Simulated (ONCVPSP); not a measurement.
Pseudopotential generation for No

System: nobelium (No, Z = 102), core [Xe] 4f14 5d10, reference valence 5f14 6s2 6p6 7s1 (an ion of charge +1), valence charge 24.
Method: ONCV potential, PBEsol, scalar-relativistic, made with ONCVPSP 4.0.1.

**The program's output (extracts)**
```
ONCVPSP  (Optimized Norm-Conservinng Vanderbilt PSeudopotential)
scalar-relativistic version 4.0.1

#   n    l    f        energy (Ha)
    1    0    2.00    -5.5283865E+03
    2    0    2.00    -1.0772323E+03
    2    1    6.00    -8.5468657E+02
    3    0    2.00    -2.8063119E+02
    3    1    6.00    -2.2036617E+02
    3    2   10.00    -1.7689613E+02
    4    0    2.00    -7.5666720E+01
    4    1    6.00    -5.6108706E+01
    4    2   10.00    -3.9545370E+01
    4    3   14.00    -2.3005906E+01
    5    0    2.00    -1.7672489E+01
    5    1    6.00    -1.1365076E+01
    5    2   10.00    -5.6397588E+00
    5    3   14.00    -4.7189210E-01
    6    0    2.00    -2.6160598E+00
    6    1    6.00    -1.2029719E+00
    7    0    1.00    -3.5929402E-01

Reference configufation results
  iterations    38
  all-electron total energy (Ha)   -3.65838103D+04

Begin loop to  construct optimized pseudo wave functions
and semi-local pseudopoentials for all angular momenta

Calculating optimized projector #   1

 for l=   0

    Fraction of norm inside rc  0.988635
    Optimizing pswf for qcut=   5.01 a_B^-1,  ecut=  12.54 Ha
    Residual kinetic energy error=  2.57D-06 Ha

    Energy error per electron        Cutoff
         Ha          eV             Ha
         0.01000     0.27211        3.76
         0.00100     0.02721        5.11
         0.00010     0.00272        8.51
         0.00001     0.00027       11.16

Calculating optimized projector #   2

 for l=   0

    Fraction of norm inside rc  0.148568
    Optimizing pswf for qcut=   5.01 a_B^-1,  ecut=  12.54 Ha
    Residual kinetic energy error=  1.08D-05 Ha

    Energy error per electron        Cutoff
         Ha          eV             Ha
         0.01000     0.27211        3.18
         0.00100     0.02721        6.91
         0.00010     0.00272       10.42
         0.00001     0.00027       12.92

WARNING wellstate: negative energy specified for n= 7 l=  1
WARNING scattering state with energy  0.25000000
WARNING will be used for the first projector

   Wellstate for l =  1  n =  7
     eigenvalue =   0.2500
     asymptotic potential =   0.7500
     half-point radius =  3.2839

Calculating optimized projector #   1

 for l=   1

    Fraction of norm inside rc  0.744361
    Optimizing pswf for qcut=   6.60 a_B^-1,  ecut=  21.75 Ha
    Residual kinetic energy error=  2.17D-05 Ha

    Energy error per electron        Cutoff
         Ha          eV             Ha
         0.01000     0.27211       11.83
         0.00100     0.02721       16.40
         0.00010     0.00272       19.61
         0.00001     0.00027       32.73

Calculating optimized projector #   2

 for l=   1

    Fraction of norm inside rc  0.109786
    Optimizing pswf for qcut=   6.60 a_B^-1,  ecut=  21.75 Ha
    Residual kinetic energy error=  2.13D-05 Ha

    Energy error per electron        Cutoff
         Ha          eV             Ha
         0.01000     0.27211       10.11
         0.00100     0.02721       16.05
         0.00010     0.00272       19.62
         0.00001     0.00027       24.72

WARNING wellstate: moderately localized bound state found for n= 6 l=  2
WARNING scattering state with energy  0.05000000
WARNING will be used for the first projector

   Wellstate for l =  2  n =  7
     eigenvalue =   0.0500
     asymptotic potential =   0.5500
     half-point radius = 10.0540

   Wellstate for l =  2  n =  8
     eigenvalue =   2.7500
     asymptotic potential =   3.2500
     half-point radius =  3.4822

Calculating optimized projector #   1

 for l=   2

    Fraction of norm inside rc  0.073779
    Optimizing pswf for qcut=   4.79 a_B^-1,  ecut=  11.47 Ha
    Residual kinetic energy error=  6.71D-05 Ha

    Energy error per electron        Cutoff
         Ha          eV             Ha
         0.01000     0.27211        4.18
         0.00100     0.02721        6.19
         0.00010     0.00272        8.60
         0.00001     0.00027       55.22

Calculating optimized projector #   2

 for l=   2

    Fraction of norm inside rc  0.102273
    Optimizing pswf for qcut=   4.79 a_B^-1,  ecut=  11.47 Ha
    Residual kinetic energy error=  7.85D-04 Ha

    Energy error per electron        Cutoff
         Ha          eV             Ha
         0.01000     0.27211        7.13
         0.00100     0.02721       10.23
         0.00010     0.00272       42.01
         0.00001     0.00027      115.50

WARNING wellstate: negative energy specified for n= 6 l=  3
WARNING scattering state with energy  0.25000000
WARNING will be used for the first projector

   Wellstate for l =  3  n =  6
     eigenvalue =   0.2500
     asymptotic potential =   0.7500
     half-point radius =  6.6192

Calculating optimized projector #   1

 for l=   3

    Fraction of norm inside rc  0.502622
    Optimizing pswf for qcut=  13.21 a_B^-1,  ecut=  87.21 Ha
    Residual kinetic energy error=  9.56D-04 Ha

    Energy error per electron        Cutoff
         Ha          eV             Ha
         0.01000     0.27211       72.96
         0.00100     0.02721       87.72
         0.00010     0.00272      327.86
         0.00001     0.00027      395.72

Calculating optimized projector #   2

 for l=   3

    Fraction of norm inside rc  0.014572
    Optimizing pswf for qcut=  13.21 a_B^-1,  ecut=  87.21 Ha
    Residual kinetic energy error=  3.30D-05 Ha

    Energy error per electron        Cutoff
         Ha          eV             Ha
         0.01000     0.27211       47.05
         0.00100     0.02721       66.22
         0.00010     0.00272       80.77
         0.00001     0.00027      115.59

Construct Vanderbilt / Kleinmman-Bylander projectors

B matrix Hermiticity error, ll=   0
   1   2    3.1209E-04

  Orthonormal projector coefficients  3.5090E+01  1.5092E+00

B matrix Hermiticity error, ll=   1
   1   2    2.0890E-04

  Orthonormal projector coefficients  2.0707E+01  1.2605E+00

B matrix Hermiticity error, ll=   2
   1   2    1.2790E-04

  Orthonormal projector coefficients  1.2826E+01  9.0084E-01

B matrix Hermiticity error, ll=   3
   1   2    7.9786E-05

  Orthonormal projector coefficients  1.2297E+02  9.3439E+00

Pseudoatom total energy -204.736647

Diagnostic tests using Vanderbilt-Kleinman-Bylander pseudopotentials
  1 or more projectors used as specified by nproj input data

   l    rcore       rmatch      e in        delta e   norm test  slope test

   0   2.3001796   2.3700180  -2.6160598   0.0000027   1.0001808   1.0001625
   0   2.3001796   2.3700180  -0.3592940   0.0000069   0.9999362   0.9998630

   1   1.8545325   1.9108401  -1.2029719  -0.0000046   1.0001261   1.0001389
   1   1.8545325   1.9108401   0.2500000   0.0000048   1.0003548   1.0003548

   2   1.8106834   1.8656597   0.0500000   0.0000113   1.0001698   1.0001698
   2   1.8106834   1.8656597   2.7500000   0.0000049   1.0004142   1.0004142

   3   0.9546817   0.9836679  -0.4718921   0.0002902   1.0003537   1.0004822
   3   0.9546817   0.9836679   0.2500000   0.0003914   1.0006319   1.0006319

 Testing for bound ghosts
   n   l    E NL Schr. Eq   E Basis Diag.   E Cutoff

       0                      -29.965511     24.60  WARNING - GHOST(-)
   1   0       -2.616057       -2.615623     24.60
       0                       -0.436796     24.60  WARNING - GHOST(-)
   2   0       -0.359287       -0.351396     24.60

       1                      -21.060106     88.08  WARNING - GHOST(-)
   2   1       -1.202976       -1.202911     88.08

       2                       -6.530167    134.80  WARNING - GHOST(-)
   3   2       -0.220247       -0.189892    134.80

   4   3       -0.471602       -0.450712    540.81

 Testing for highly-localized positive-energy ghosts
       l    <radius>/rc     E Basis Diag.   E Cutoff

       1        0.986052        7.664389     88.08  WARNING - GHOST(+)

       3        0.345237      449.793472    540.81  WARNING - GHOST(+)

Test configuration 0

   n   l     f        eae           eps        diff
   1   0  2.0000-5528.38645377
   2   0  2.0000-1077.23234421
   2   1  6.0000 -854.68656757
   3   0  2.0000 -280.63118717
   3   1  6.0000 -220.36616549
   3   2 10.0000 -176.89612928
   4   0  2.0000  -75.66671997
   4   1  6.0000  -56.10870620
   4   2 10.0000  -39.54537036
   4   3 14.0000  -23.00590642
   5   0  2.0000  -17.67248881
   5   1  6.0000  -11.36507629
   5   2 10.0000   -5.63975876
   5   3 14.0000   -0.47189210   -0.47160186    2.90D-04
   6   0  2.0000   -2.61605982   -2.61605717    2.65D-06
   6   1  6.0000   -1.20297187   -1.20297644   -4.57D-06
   7   0  1.0000   -0.35929402   -0.35928716    6.86D-06

    Total energies and differences
      AE_ref= -3.65838103D+04  AE_tst= -3.65838103D+04  dif=  0.00D+00
      PS_ref= -2.04736647D+02  PS_tst= -2.04736647D+02  dif= -1.08D-12
      PSP excitation error=  1.08D-12

Test configuration 1

psatom: WARNING lschvkbb convergence error n,l,iter=   2   0  50
ea(ii),et,emin,emax -1.658687E-01 -1.824556E-01 -1.824556E-01 -1.824556E-01
run_config: WARNING for fully non-local PS atom, stg. 1
 WARNING no output for configuration 2

Test configuration 2

   n   l     f        eae           eps        diff
   1   0  2.0000-5528.68566871
   2   0  2.0000-1077.53006487
   2   1  6.0000 -854.98427787
   3   0  2.0000 -280.92764687
   3   1  6.0000 -220.66260776
   3   2 10.0000 -177.19259966
   4   0  2.0000  -75.96335785
   4   1  6.0000  -56.40537446
   4   2 10.0000  -39.84202607
   4   3 14.0000  -23.30242762
   5   0  2.0000  -17.96927260
   5   1  6.0000  -11.66215678
   5   2 10.0000   -5.93733777
   5   3 14.0000   -0.76991086   -0.77008232   -1.71D-04
   6   0  2.0000   -2.91651274   -2.91579743    7.15D-04
   6   1  6.0000   -1.50073939   -1.50032527    4.14D-04

    Total energies and differences
      AE_ref= -3.65838103D+04  AE_tst= -3.65833384D+04  dif=  4.72D-01
      PS_ref= -2.04736647D+02  PS_tst= -2.04264458D+02  dif=  4.72D-01
      PSP excitation error= -2.97D-04

Test configuration 3

   n   l     f        eae           eps        diff
   1   0  2.0000-5529.29801123
   2   0  2.0000-1078.15158353
   2   1  6.0000 -855.60553891
   3   0  2.0000 -281.55867272
   3   1  6.0000 -221.29370781
   3   2 10.0000 -177.82346428
   4   0  2.0000  -76.59306804
   4   1  6.0000  -57.03469505
   4   2 10.0000  -40.47135183
   4   3 14.0000  -23.93280336
   5   0  2.0000  -18.59609936
   5   1  6.0000  -12.28519756
   5   2 10.0000   -6.55299118
   5   3 13.0000   -1.34906084   -1.34923670   -1.76D-04
   6   0  2.0000   -3.47502449   -3.48786533   -1.28D-02
   6   1  6.0000   -2.01059863   -2.01001270    5.86D-04

    Total energies and differences
      AE_ref= -3.65838103D+04  AE_tst= -3.65822823D+04  dif=  1.53D+00
      PS_ref= -2.04736647D+02  PS_tst= -2.03210021D+02  dif=  1.53D+00
      PSP excitation error=  1.36D-03

Test configuration 4

   n   l     f        eae           eps        diff
   1   0  2.0000-5528.20432374
   2   0  2.0000-1077.05049686
   2   1  6.0000 -854.50470369
   3   0  2.0000 -280.44961740
   3   1  6.0000 -220.18459801
   3   2 10.0000 -176.71455762
   4   0  2.0000  -75.48517047
   4   1  6.0000  -55.92715411
   4   2 10.0000  -39.36382194
   4   3 14.0000  -22.82438054
   5   0  2.0000  -17.49096777
   5   1  6.0000  -11.18351254
   5   2 10.0000   -5.45812379
   5   3 14.0000   -0.29021623   -0.28981953    3.97D-04
   6   0  2.0000   -2.43424094   -2.43417623    6.47D-05
   6   1  6.0000   -1.02116493   -1.02104124    1.24D-04
   7   0  1.0000   -0.19824958   -0.19822577    2.38D-05
   7   1  1.0000   -0.06052024   -0.06051117    9.07D-06

    Total energies and differences
      AE_ref= -3.65838103D+04  AE_tst= -3.65839326D+04  dif= -1.22D-01
      PS_ref= -2.04736647D+02  PS_tst= -2.04858998D+02  dif= -1.22D-01
      PSP excitation error=  7.18D-05
```

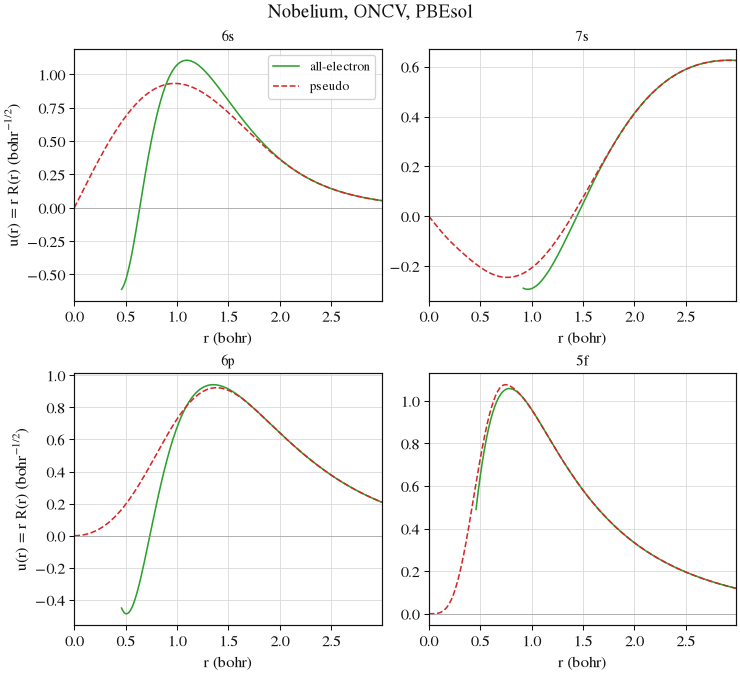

Fig. 1: Partial waves u(r) = r R(r), all-electron (solid) and pseudo (dashed). The innermost oscillations of some all-electron curves aren't drawn. Reference configuration 5f14 6s2 6p6 7s1.

- Matching radii: 6s at 2.30 bohr; 7s at 2.30 bohr; 6p at 1.85 bohr; 5f at 0.95 bohr. The curves merge smoothly, so the plot gives these only roughly.
- Nodes of the pseudo-waves: 6s has no node; 7s has a node at about 1.4 bohr; 6p has no node; 5f has no node. A node in 7s is expected, since a lower shell of the same l is also in the valence and the two must stay orthogonal. The potential isn't sound: its ghost test gives GHOST(-) flagged for s at -815.4 eV, s at -11.9 eV, p at -573.1 eV, d at -177.7 eV; GHOST(+) flagged for p at 208.6 eV (flags above 300 eV left out).

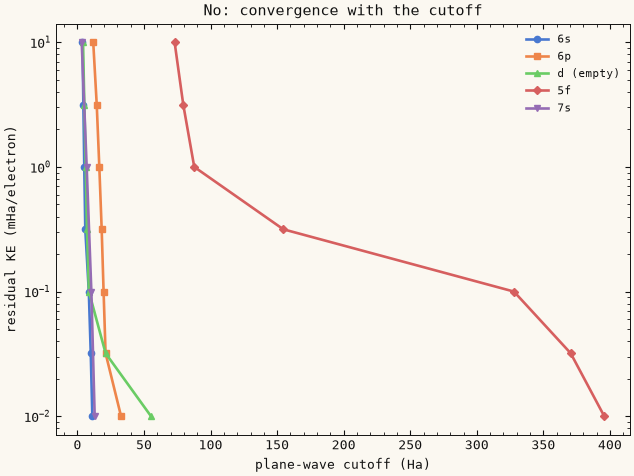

Fig. 2: Residual kinetic energy of the pseudo-waves (the first of each channel, and further valence shells) beyond the plane-wave cutoff, as the generator prints it.

- Cutoffs for 1 mHa per electron: 5f: 88 Ha; 6p: 16 Ha; 7s: 6.9 Ha; d (empty): 6.2 Ha; 6s: 5.1 Ha.
- Cutoffs for the occupied states: 88 Ha for 1 mHa and 328 Ha for 0.1 mHa per electron. The first is set by 5f.
- Hardest wave at 1 mHa per electron: 5f, with rc = 0.95 bohr and qcut = 13.2 1/bohr. The optimisation minimises, but can't always remove, the kinetic energy above qcut²/2 = 87.1 Ha, and a larger rc would as a rule soften the wave at some cost in transferability.

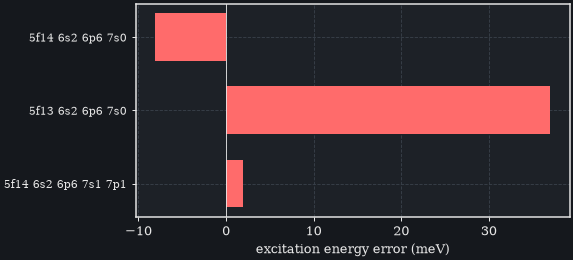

Fig. 3: Errors, all-electron minus pseudo, of the energies of valence configurations relative to the unpolarised reference 5f14 6s2 6p6 7s1. Not all tests gave a result: 1 of 4 tests not solved.

- Worst configuration: 5f13 6s2 6p6 7s0 (charge +3): the error is +37 meV on an all-electron energy of +41.58 eV relative to the reference, or 0.089 %.
- Configurations within 10 meV and within 50 meV: 2 and 3 of 3.
- Errors in meV: 5f14 6s2 6p6 7s0: -8.1; 5f13 6s2 6p6 7s0: +37; 5f14 6s2 6p6 7s1 7p1: +2.0.

**Input file**
```
# ATOM AND REFERENCE CONFIGURATION
# atsym  z   nc   nv     iexc    psfile
  No 102.00   13    4  -116133      upf
#
#   n    l    f
    1    0    2.00
    2    0    2.00
    2    1    6.00
    3    0    2.00
    3    1    6.00
    3    2   10.00
    4    0    2.00
    4    1    6.00
    4    2   10.00
    4    3   14.00
    5    0    2.00
    5    1    6.00
    5    2   10.00
    5    3   14.00
    6    0    2.00
    6    1    6.00
    7    0    1.00
#
# PSEUDOPOTENTIAL AND OPTIMIZATION
# lmax
    3
#
#   l,   rc,      ep,       ncon, nbas, qcut
    0    2.30    0.00    3    6    5.00
    1    1.85    0.00    4    8    6.60
    2    1.80    0.24    4    9    4.80
    3    0.95    0.00    4    9   13.20
#
# LOCAL POTENTIAL
# lloc, lpopt,  rc(5),   dvloc0
    4    5    0.70    0.00
#
# VANDERBILT-KLEINMAN-BYLANDER PROJECTORs
# l, nproj, debl
    0    2    0.70
    1    2    0.40
    2    2    2.70
    3    2    0.30
#
# MODEL CORE CHARGE
# icmod, fcfact, rcfact
    0    0.00    0.00
#
# LOG DERIVATIVE ANALYSIS
# epsh1, epsh2, depsh
   -4.00    5.00    0.02
#
# OUTPUT GRID
# rlmax, drl
    6.00    0.01
#
# TEST CONFIGURATIONS
# ncnf
    4
# nvcnf
#   n    l    f
    4
    5    3   14.00
    6    0    2.00
    6    1    6.00
    7    0    2.00
#
    4
    5    3   14.00
    6    0    2.00
    6    1    6.00
    7    0    0.00
#
    4
    5    3   13.00
    6    0    2.00
    6    1    6.00
    7    0    0.00
#
    5
    5    3   14.00
    6    0    2.00
    6    1    6.00
    7    0    1.00
    7    1    1.00
#
```

Launched with:
```bash
oncvpsp.x < No.dat > No.out
```

**Summary**

- outcome: generated, with a ghost state
- cutoffs needed: 88 Ha and 328 Ha (the cutoffs at which the residual kinetic energy of the hardest occupied pseudo-wave falls to 1 and 0.1 mHa per electron)
- ghost test: GHOST(-) flagged for s at -815.4 eV, s at -11.9 eV, p at -573.1 eV, d at -177.7 eV; GHOST(+) flagged for p at 208.6 eV (flags above 300 eV left out)
- configuration tests: 1 of 4 tests not solved
- largest excitation error among the tests solved: +37 meV (all-electron minus pseudo) for 5f13 6s2 6p6 7s0
- range over which the phases arctan(r R′/R) at the test radius agree within 0.05 rad (a looser test near the poles than one of phase shifts): p: up to about 3.1 Ha; d: over the whole range computed; f: over the whole range computed; s: not judged, the stored energies step over a narrow level
- hardware: 1 CPU thread, shared host
- wall time: 6.6 s

**Remarks**

The potential has a bound ghost state, so it can't be used as it stands. Warnings of the program, in the generation or the tests: wellstate: moderately localized bound state found for n= 6 l= 2; wellstate: negative energy specified for n= 6 l= 3; wellstate: negative energy specified for n= 7 l= 1.
